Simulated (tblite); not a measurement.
## Frequency calculation of C4H5ClF2Si

The run: frequency calculation of C4H5ClF2Si. Method and program: GFN2-xTB harmonic vibrations, gas phase (tblite 0.8.0).

It belongs to a series of runs on one base structure; here: H on C replaced by CHF2.

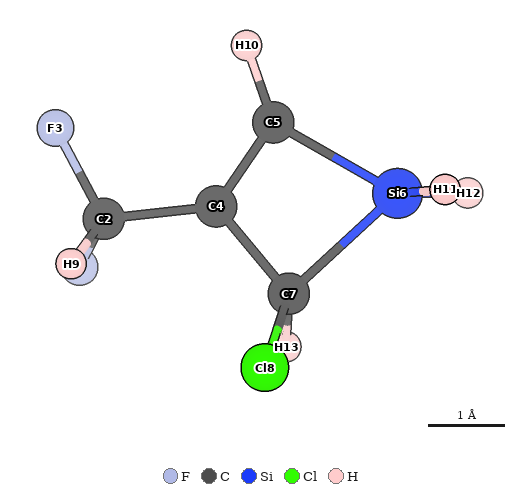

Fig. 1: The structure (ball-and-stick view, seen at a tilt; atoms are numbered from 1 in the order of the input).

Summary:

| quantity | value |
| --- | --- |
| outcome | converged |
| total energy | −729.3226 eV |
| zero-point energy | 47.9190 kcal/mol |
| hardware | 1 CPU thread, shared host |
| peak memory | 0.18 GiB |

The input:
```
{"job": {"kind": "ir", "xc": "GFN2-xTB", "basis": "xTB"}, "charge": 0, "multiplicity": 1}
F      2.174650    -0.557826    -1.426362
C      1.829343    -0.420456    -0.116074
F      2.257975    -1.544311     0.507581
C      0.354133    -0.236105     0.027239
C     -0.565417    -1.010851     0.613734
Si    -2.009957     0.156859     0.241773
C     -0.392165     0.948443    -0.508894
Cl     0.169228     2.478122     0.235438
H      2.400937     0.432601     0.287011
H     -0.389142    -1.961233     1.087880
H     -2.552194     0.912203     1.361147
H     -2.989915    -0.282910    -0.744019
H     -0.291864     1.085950    -1.584181
```

The first line tells a small driver script what to run in tblite; the rest is the geometry in Å.

Launch command:
```bash
OMP_NUM_THREADS=1 python <driver script> task.json out
```

What the program printed:
```
mode    cm-1     km/mol
  1      35.0      2.62
  2      91.7      3.16
  3     120.8      1.10
  4     151.5      1.25
  5     196.2      0.45
  6     290.8     16.72
  7     409.1      4.79
  8     428.6      0.38
  9     472.9     11.33
 10     481.3     25.36
 11     502.0     22.33
 12     602.3    115.97
 13     626.0     70.94
 14     691.0     41.46
 15     735.8     40.97
 16     744.2    183.80
 17     799.0     75.61
 18     835.2     26.45
 19     914.7      8.93
 20    1012.0    149.12
 21    1046.0     71.75
 22    1080.0     42.71
 23    1112.8     56.60
 24    1174.2      9.31
 25    1204.8     14.31
 26    1247.5     13.98
 27    1292.7     17.39
 28    1635.5      5.98
 29    2308.3    287.20
 30    2335.4    214.33
 31    2869.9     24.39
 32    2965.4      8.45
 33    3107.3     13.18
```

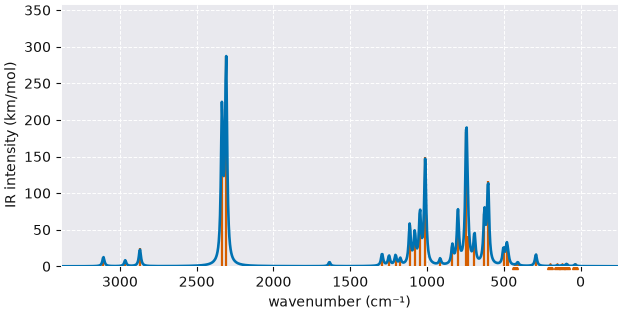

Fig. 2: Harmonic infrared spectrum, unscaled: sticks (degenerate modes added up, dark ones marked on the axis) with a Lorentzian envelope of 16 cm⁻¹ full width, scaled to the tallest stick. 33 modes from 35 to 3107 cm⁻¹, none imaginary. The strongest line is at 2308 cm⁻¹ (287 km/mol).

Cost: the GFN2-xTB harmonic vibrations run behind this (13 atoms in its input) needed 0.4 s of wall time on one thread of Arm Neoverse V2. The machine was shared with other jobs, which can slow a run.
